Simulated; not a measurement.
# One crystal, many levels of theory: SnGe (honeycomb monolayer)

Which level of theory is worth its cost for the gap of SnGe (honeycomb monolayer)?

Method: density functionals, hybrids and G0W0, plane waves, PAW.

**1. Starting point**

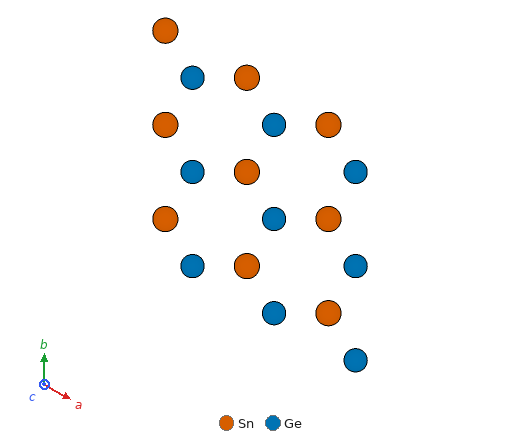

The starting structure, seen from above (tin orange, germanium blue). 3×3×1 cells are drawn.

The cell holds 2 atoms: 1 Sn and 1 Ge. Cell: a = 4.302 Å, b = 4.302 Å, c = 24.700 Å, α = 90.0°, β = 90.0°, γ = 120.0°. Vacuum lies along c.

The structure was relaxed with PBEsol. The runs that relaxed it are not among those shown. The Coulomb interaction is cut off across the vacuum.

**2. PBEsol on the 6×6×1 mesh**

Levels along a band path, at the cheap level, show where the edges lie and whether the meshes to come will hold them.

This step: DFT, PBEsol, plane waves, PAW; PAW set soft_1.

File input.yaml:

```yaml
crystal:
  lattice:
    - [4.3015682182, 0.0, 0.0]
    - [-2.1507841091, 3.725267353, 0.0]
    - [0.0, 0.0, 24.7]
  atoms:
    - { symbol: Sn, position: [0.3333333333, 0.6666666667, 0.484847451] }
    - { symbol: Ge, position: [0.6666666667, 0.3333333333, 0.515152549] }
  periodic: [true, true, false]
kpoints:
  mp_grid: { grid: [6, 6, 1] }
  band_path:
    path:
      - [0, 0, 0]
      - [0.5, 0, 0]
      - [0.3333333333333, 0.3333333333333, 0]
      - [0, 0, 0]
    npoints: 10
hamiltonian:
  xc: pbesol
  pseudopotentials: { kind: paw, paw: { folder: soft_1 }, xc_functional: pbe }
scf:
  occupations: { method: fermi_dirac, width: 0.02 }
  n_extra_bands: 4
output:
  eigenvalues: true
  write_density: true
  write_potential: true
  elf: true
  volumetric_format: npy
```

Launch:

```console
dft run input.yaml --threads 8 --pin off --max-ram 17510MiB --backend cpu --events-out ev --progress --plain --runs-dir out
```

Numbers of over 12 decimals in the logs are rounded to 6 here.

Output:

```text
scf.n_extra_bands = 4 over 14 filled bands (N_el = 28.0): the run solves 18 bands
Engine: dft, aarch64-unknown-linux-gnu
Pseudopotentials: kind: paw
Pseudopotential: Sn, paw, valence charge 14, recommended cutoff 420 eV (normal), soft_1/Sn.paw
Pseudopotential: Ge, paw, valence charge 14, recommended cutoff 420 eV (normal), soft_1/Ge.paw
Functional definition: PBEsol
  exchange = pbesol_x
  correlation = pbesol_c
Crystal: 2 atoms, lattice volume = 395.805 Å³
Basis set: ecut = 420 eV, 7673 PW (Γ)
Bands: 18, of which v1, the nominal top of the filled ones, is band 14 counted from 1 (13 counted from 0)
Symmetry: 6 space group operations
Space group: P3m1 (ITA 156), of the structure as read, at distance tolerance 7.3e-5 Å
k-points: 7 of 36 (time reversal used)
Non-local potential: Sn, projectors of the file, l = 0: 2, l = 1: 2, l = 2: 2, l = 3: 1
Non-local potential: Ge, projectors of the file, l = 0: 2, l = 1: 2, l = 2: 3, l = 3: 1
PAW form: soft (Blöchl's): semilocal exchange-correlation on the pseudo side does not see the compensation charge
PAW frozen core: Sn, regenerated for the run's functional, and the local potential with it (the file was generated under x = pbe(κ = 0.804, μ = 0.219515), c = pbe(β = 0.066725))
PAW frozen core: Ge, regenerated for the run's functional, and the local potential with it (the file was generated under x = pbe(κ = 0.804, μ = 0.219515), c = pbe(β = 0.066725))
PAW one-centre angular grid: Sn, 590 points (default); XC on 64 Gauss nodes
PAW one-centre angular grid: Ge, 590 points (default); XC on 64 Gauss nodes
Initial density: superposition of atomic densities (neutral atoms: chi_scale 0, normalization atom)
Initial wavefunctions: pseudopotential atomic-orbital guess
Functional: x = pbesol(κ = 0.804, μ = 0.123457), c = pbesol(β = 0.046)
iter 1 solved again at ethr=2.79e-3 eV; its pass at ethr=3.10e-3 eV (dr2=7.80e-1 eV) is discarded
SCF iter   1: F=—  HF=-10202.365885 eV  |F-HF|=—  |Δ(HF+E_count)|=         —  Δρ=1.06e-2  dr2=7.92e-1  ethr=2.79e-3  ⟨swp⟩=1.0  Hψ=1117  notcnv=0
preconditioner: auto → Resta (q_TF=auto, 1.755 Å⁻¹)  ε∞=1.4  [insulator: Δε(μ)=0.354 eV  Ē_g=8.114 eV  σ=0.020 eV  W_gap=1.00  n_scr=30 (ndim 8)  ℏωp=5.3 eV  f_vac=0.777  D(μ)=0.00/eV (n_scr^D=0)  ε∞_Penn≈1.4  vacuum switching on, ρ_ref=4.8e-3 e/Å³]
SCF iter   2: F=—  HF=-10202.211219 eV  |F-HF|=—  |Δ(HF+E_count)|=   1.55e-1  Δρ=5.62e-3  dr2=3.74e-1  ethr=2.79e-3  ⟨swp⟩=4.1  Hψ=282  notcnv=0
preconditioner: auto → LDOS  [metal: Δε(μ)=0.022 eV  Ē_g=7.881 eV  σ=0.020 eV  W_gap=0.27  n_scr=30 (ndim 8)  ℏωp=5.3 eV  f_vac=0.783  D(μ)=2.58/eV (n_scr^D=8)  β→1.0]
SCF iter   3: F=—  HF=-10202.149654 eV  |F-HF|=—  |Δ(HF+E_count)|=   6.16e-2  Δρ=1.87e-3  dr2=3.51e-2  ethr=1.34e-3  ⟨swp⟩=3.0  Hψ=211  notcnv=0
SCF iter   4: F=—  HF=-10202.149204 eV  |F-HF|=—  |Δ(HF+E_count)|=   4.50e-4  Δρ=4.75e-4  dr2=7.97e-4  ethr=1.25e-4  ⟨swp⟩=5.0  Hψ=309  notcnv=0
SCF iter   5: F=—  HF=-10202.149298 eV  |F-HF|=—  |Δ(HF+E_count)|=   9.43e-5  Δρ=2.36e-4  dr2=2.02e-4  ethr=2.85e-6  ⟨swp⟩=3.1  Hψ=310  notcnv=0
SCF iter   6: F=—  HF=-10202.149163 eV  |F-HF|=—  |Δ(HF+E_count)|=   1.35e-4  Δρ=9.17e-5  dr2=3.91e-5  ethr=7.21e-7  ⟨swp⟩=2.6  Hψ=259  notcnv=0
SCF iter   7: F=—  HF=-10202.149104 eV  |F-HF|=—  |Δ(HF+E_count)|=   5.95e-5  Δρ=1.89e-5  dr2=2.28e-6  ethr=1.40e-7  ⟨swp⟩=2.6  Hψ=247  notcnv=0
SCF iter   8: F=—  HF=-10202.149104 eV  |F-HF|=—  |Δ(HF+E_count)|=   1.16e-7  Δρ=4.86e-6  dr2=1.75e-7  ethr=8.15e-9  ⟨swp⟩=2.7  Hψ=248  notcnv=0
SCF iter   9: F=-10202.149104 eV  HF=-10202.149104 eV  |F-HF|=1.21e-9  |Δ(HF+E_count)|=   4.45e-8  Δρ=9.46e-7  dr2=4.81e-9  ethr=3.57e-10  ⟨swp⟩=7.4  Hψ=515  notcnv=0
SCF 1 converged in 9 iterations: F = -10202.149104 eV  dr2 = 4.81e-9
[...]
NSCF: frozen V_eff on 31 k-points
WARN: The output density's exchange-correlation potential varies sharply where the density is thin. Do not read a vacuum level from v_tot or v_xc, or from such a field of the output density. On a cell that repeats whose density bears no net charge and no dipole along the vacuum's axis use v_es (v_loc + v_h of the components); under efield.dipole_correction with no amplitude use v_es + v_field, which holds any externa [...]
SCF converged after 9 iterations
Free energy (F): -10202.149104 eV
Harris-Foulkes:  -10202.149104 eV  (|F-HF|=1.21e-9)
Internal energy: -10202.148919 eV  (E = F + TS)
E sigma→0 (E₀):  -10202.149011 eV
Entropy (-TS):   -0.000185 eV (-0.093 meV/atom)
Fermi energy:    -4.402130 eV
--- Per-component energies (eV) ---
  E_band       = -614.131461
  E_kinetic    = 259.474601
  E_local      = -27592.190780  (includes V_loc(G=0)·N_el)
  E_nonlocal   = 364.310827
  E_hartree    = 13554.445163
  E_xc         = -194.388648
  E_vxc        = -143.527960  (∫ρ·V_xc dr)
  E_paw        = -6265.946302  (= ΣΔE_a)
  E_vpaw       = -611.086609  (= ΣTr[D̂ρ^β])
  E_aug_tail   = 0.000309  (compensation charges beyond the density's cutoff)
  E_ewald      = 9670.943134
  E_core_change = 1.202777  (= ΣΔE_core)
  E_smearing   = -0.000185  (= −TS)
  E_closure    = 0.000000  (closes the sum)
  Σ components = -10202.149104   (vs F -10202.149104, Δ=0.00e0)
--- Band table (eV; the first three rows and the last of 7) ---
  k-point 0: bands = [... 10 lower, -14.8112, -7.7138, -4.7078, -4.7078, -4.0230, -2.1571, -0.7435, -0.7435]
  k-point 1: bands = [... 10 lower, -14.5394, -8.1461, -6.2083, -5.1978, -2.6422, -2.1067, -0.6544, 0.0925]
  k-point 2: bands = [... 10 lower, -13.7690, -9.9229, -6.0210, -5.8827, -3.1609, -2.4539, 0.0001, 0.9666]
  k-point 6: bands = [... 10 lower, -12.4489, -11.5683, -7.7224, -4.5012, -4.3030, -0.3598, 1.1202, 1.1802]
```

The job ended after 2.4 s (8 threads of Arm Neoverse V2, shared host; peak memory 0.64 GiB).

This step gave:

- filled bands: 14
- gap: 0.1982 eV
- valence top at: K
- conduction bottom at: K
- least direct gap: 0.1982 eV
- cell height: 24.7 Å
- thickness between outer atoms: 0.7485 Å
- ionisation potential (top face): 4.649 eV
- electron affinity (top face): 4.451 eV

The gap is direct, at (0.333, 0.333, 0.000).

**3. PBEsol+SOC on the 6×6×1 mesh**

Spin-orbit coupling can split or shift the edges; a non-collinear run measures by how much.

This step: DFT, PBEsol with spin-orbit coupling, plane waves, PAW; PAW set soft_1.

Changes to input.yaml since step 2:

```diff
@@ -20,6 +20,9 @@
   xc: pbesol
-  pseudopotentials: { kind: paw, paw: { folder: soft_1 }, xc_functional: pbe }
+  pseudopotentials: { kind: paw_fr, paw: { folder: soft_1 }, xc_functional: pbe }
 scf:
   occupations: { method: fermi_dirac, width: 0.02 }
-  n_extra_bands: 4
+  n_extra_bands: 8
+magnetization:
+  noncollinear: true
+  spin_orbit: true
 output:
```

Output:

```text
[...]
non-collinear run that drives no moment, with spin-orbit: no starting moment large enough to seed its density (crystal.atoms[].spin), no starting occupations that ask for one, no magnetisation constraint and no magnetic field, so the semilocal B_xc is pinned to zero
Crystal: 2 atoms, lattice volume = 395.805 Å³
Basis set: ecut = 420 eV, 7673 PW (Γ)
Bands: 36, of which v1, the nominal top of the filled ones, is band 28 counted from 1 (27 counted from 0)
Symmetry: 6 space group operations + 6 with time reversal
[...]
k-points: 7 of 36 (time reversal used)
Projection manifold: j_resolved (fully-relativistic pseudo-atomic orbitals)
[...]
SCF iter   1: F=—  HF=-10204.559940 eV  |F-HF|=—  |Δ(HF+E_count)|=         —  Δρ=1.05e-2  dr2=7.79e-1  dr2_m=0.00e0 (ungated)  ethr=2.72e-3  |M|=0.00e0 ∫|m|=0.00e0 μB  |m|>n=0.0e0 m-floor=0.0e0 τ_xc=0.0e0  β_m=0.30  ⟨swp⟩=1.3  Hψ=2213  notcnv=0
[...]
SCF converged after 8 iterations
Magnetization: |M| = 0.0000 μB,  M = (+0.0000, +0.0000, +0.0000) μB
Absolute magnetization: 0.0000 μB (∫|m|)
  site 0: m = (+0.0000, +0.0000, +0.0000) μB, |m| = 0.0000 μB  (R = 1.07 Å)
  site 1: m = (+0.0000, +0.0000, +0.0000) μB, |m| = 0.0000 μB  (R = 1.07 Å)
Free energy (F): -10204.346613 eV
[...]
Internal energy: -10204.346392 eV  (E = F + TS)
E sigma→0 (E₀):  -10204.346503 eV
Entropy (-TS):   -0.000221 eV (-0.111 meV/atom)
Fermi energy:    -4.396215 eV
[...]
--- Band table (eV; the first three rows and the last of 7) ---
  k-point 0: bands = [... 24 lower, -4.8859, -4.8859, -4.5580, -4.5580, -4.0221, -4.0221, -2.1522, -2.1522, ... 4 higher]
  k-point 1: bands = [... 24 lower, -6.2787, -6.1695, -5.2142, -5.1951, -2.6559, -2.6489, -2.1372, -2.0679, ... 4 higher]
  k-point 2: bands = [... 24 lower, -6.1043, -5.9968, -5.8972, -5.8470, -3.2002, -3.1257, -2.4648, -2.4410, ... 4 higher]
  k-point 6: bands = [... 24 lower, -7.7915, -7.6727, -4.5504, -4.4764, -4.3108, -4.2895, -0.3684, -0.3468, ... 4 higher]
  ° read free of the cell's end (the report's vacuum.weakly_bound_levels)
```

The job ended after 12 s (8 threads; peak memory 1.7 GiB).

Numbers from this step:

```
filled bands                    : 28
gap                             : 0.1656 eV
valence top at                  : K
conduction bottom at            : K
least direct gap                : 0.1656 eV
cell height                     : 24.7 Å
thickness between outer atoms   : 0.7485 Å
ionisation potential (top face) : 4.620 eV
electron affinity (top face)    : 4.455 eV
```

The gap stands −0.03 eV against PBEsol.

**4. r2SCAN on the 6×6×1 mesh**

The meta-GGA depends on the orbitals through the kinetic-energy density, which usually opens the gap somewhat.

This step: DFT, r2SCAN, plane waves, PAW; PAW set soft_1.

File input.yaml:

```yaml
crystal:
  lattice:
    - [4.3015682182, 0.0, 0.0]
    - [-2.1507841091, 3.725267353, 0.0]
    - [0.0, 0.0, 24.7]
  atoms:
    - { symbol: Sn, position: [0.3333333333, 0.6666666667, 0.484847451] }
    - { symbol: Ge, position: [0.6666666667, 0.3333333333, 0.515152549] }
  periodic: [true, true, false]
kpoints:
  mp_grid: { grid: [6, 6, 1] }
  band_path:
    path: [[0.0, 0.0, 0.0], [0.5, 0.0, 0.0], [0.3333333333, 0.3333333333, 0.0]]
    npoints: 1
hamiltonian:
  xc: r2scan
  pseudopotentials: { kind: paw, paw: { folder: soft_1 } }
scf:
  occupations: { method: fixed }
  n_extra_bands: 4
output:
  eigenvalues: true
```

Output:

```text
[...]
Crystal: 2 atoms, lattice volume = 395.805 Å³
Basis set: ecut = 500 eV, 10069 PW (Γ), exchange–correlation on 128×128×768 points (64 copies of the dense FFT grid, shifted against one another)
Bands: 18, of which v1, the nominal top of the filled ones, is band 14 counted from 1 (13 counted from 0)
Symmetry: 6 space group operations
[...]
k-points: 7 of 36 (time reversal used)
[...]
Fermi energy:    -4.592817 eV
[...]
--- Band table (eV; the first three rows and the last of 7) ---
  k-point 0: bands = [... 10 lower, -15.3171, -7.8893, -4.8379, -4.8379, -3.7449, -2.0123, -0.5695, -0.5695]
  k-point 1: bands = [... 10 lower, -15.0310, -8.2871, -6.3651, -5.3475, -2.4384, -1.9568, -0.3738, 0.2870]
  k-point 2: bands = [... 10 lower, -14.2207, -10.1461, -6.1755, -6.0650, -3.0617, -2.2694, 0.3078, 1.2009]
  k-point 6: bands = [... 10 lower, -12.8503, -11.8582, -7.9358, -4.5928, -4.3472, -0.1025, 1.4886, 1.5896]
[key lines of the parts left out:]
SCF converged after 8 iterations
Free energy (F): -10340.426610 eV
```

It took 3.3 s on 8 threads; peak memory 1.3 GiB; 22 s of CPU time.

Numbers from this step:

- gap: 0.2456 eV
- valence top at: K
- conduction bottom at: K
- least direct gap: 0.2456 eV
- ionisation potential (top face): 4.767 eV
- electron affinity (top face): 4.522 eV

The gap stands +0.05 eV against PBEsol.

**5. HSE06 on the 3×3×1 mesh**

The screened hybrid is the usual rung above semilocal functionals: a quarter of exact exchange, cut off beyond a few ångström.

This step: DFT, HSE06, plane waves, PAW; PAW set soft_1.

Changes to input.yaml since step 4:

```diff
@@ -10,3 +10,3 @@
 kpoints:
-  mp_grid: { grid: [6, 6, 1] }
+  mp_grid: { grid: [3, 3, 1] }
   band_path:
@@ -15,3 +15,3 @@
 hamiltonian:
-  xc: r2scan
+  xc: hse06
   pseudopotentials: { kind: paw, paw: { folder: soft_1 } }
@@ -20,2 +20,3 @@
   n_extra_bands: 4
+  convergence: { dr2_threshold: 1.0e-10 }
 output:
```

Output:

```text
[...]
davidson cushion auto → on  (no smearing: the cushion is to keep the highest requested band from converging to the state above it; pin scf.eigensolver.cushion to override)
Crystal: 2 atoms, lattice volume = 395.805 Å³
Basis set: ecut = 420 eV, 7673 PW (Γ)
Bands: 18, of which v1, the nominal top of the filled ones, is band 14 counted from 1 (13 counted from 0)
Symmetry: 6 space group operations
[...]
k-points: 3 of 9 (time reversal used)
[...]
Internal energy: -10322.683914 eV  (E = F + TS)
E sigma→0 (E₀):  -10322.683914 eV
Fermi energy:    -4.499385 eV
[...]
--- Band table (eV) ---
  k-point 0: bands = [... 10 lower, -16.0019, -8.0881, -4.9945, -4.9945, -3.4541, -1.9224, -0.2387, -0.2375]
  k-point 1: bands = [... 10 lower, -14.8315, -10.5193, -6.2487, -6.2268, -2.7893, -2.0127, 0.1470, 0.9968]
  k-point 2: bands = [... 10 lower, -13.3108, -12.4171, -8.1731, -4.4994, -4.1478, -0.0158, 1.6700, 1.9005]
  the weakly bound empty levels are not read free of the cell's end (exact_exchange)
[key lines of the parts left out:]
Free energy (F): -10322.683914 eV
```

Elapsed: 14 s, on 8 threads; peak memory 0.98 GiB; 75 s of CPU time.

This step gave:

* gap: 0.3516 eV
* valence top at: K
* conduction bottom at: K
* least direct gap: 0.3516 eV
* ionisation potential (top face): 4.788 eV
* electron affinity (top face): 4.437 eV

The gap stands +0.15 eV against PBEsol.

**6. PBE0 on the 3×3×1 mesh**

PBE0 differs from HSE06 by long-range exchange, so the pair shows what that tail is worth.

This step: DFT, PBE0, plane waves, PAW; PAW set soft_1.

Changes to input.yaml since step 5:

```diff
@@ -15,3 +15,3 @@
 hamiltonian:
-  xc: hse06
+  xc: pbe0
   pseudopotentials: { kind: paw, paw: { folder: soft_1 } }
@@ -20,4 +20,7 @@
   n_extra_bands: 4
-  convergence: { dr2_threshold: 1.0e-10 }
 output:
   eigenvalues: true
+  write_density: true
+  write_potential: true
+  elf: true
+  volumetric_format: npy
```

Output:

```text
[...]
Crystal: 2 atoms, lattice volume = 395.805 Å³
Basis set: ecut = 420 eV, 7673 PW (Γ)
Bands: 18, of which v1, the nominal top of the filled ones, is band 14 counted from 1 (13 counted from 0)
Symmetry: 6 space group operations
[...]
k-points: 3 of 9 (time reversal used)
[...]
Internal energy: -10321.915962 eV  (E = F + TS)
E sigma→0 (E₀):  -10321.915962 eV
Fermi energy:    -4.817822 eV
[...]
--- Band table (eV) ---
  k-point 0: bands = [... 10 lower, -16.4394, -8.5131, -5.3530, -5.3530, -3.1171, -1.5884, -0.0982, 0.1266]
  k-point 1: bands = [... 10 lower, -15.2669, -10.9277, -6.6197, -6.5878, -2.4554, -1.6684, 0.4363, 1.1689]
  k-point 2: bands = [... 10 lower, -13.7424, -12.8409, -8.5579, -4.8178, -3.8454, 0.3281, 2.0088, 2.2773]
  the weakly bound empty levels are not read free of the cell's end (exact_exchange)
[key lines of the parts left out:]
Free energy (F): -10321.915962 eV
```

Elapsed: 14 s, on 8 threads; peak memory 0.98 GiB; 78 s of CPU time.

This step gave:

- gap: 0.9724 eV
- valence top at: K
- conduction bottom at: K
- least direct gap: 0.9724 eV
- ionisation potential (top face): 5.111 eV
- electron affinity (top face): 4.139 eV

The gap stands +0.77 eV against PBEsol.

[end of part 1 of 2]

[Paths, hosts, dates, memory and timing lines, banners, echoed tables and standing remarks are left out of the program output.]

[Logs are printed without paths, hosts, clocks, repeated set-up lines and the standing remarks that a program may print on its own settings, such as how far it seeks lower states.]

[Runs of the session that timed out or met a known fault of the program may be left out.]

[Cells called generated may have been cut or substituted from an entry of the Crystallography Open Database or the Materials Project.]

[Hosts, paths, dates, database ids (printed as entryN), source tags and the programs' standing remarks are cut or masked in the printed files.]
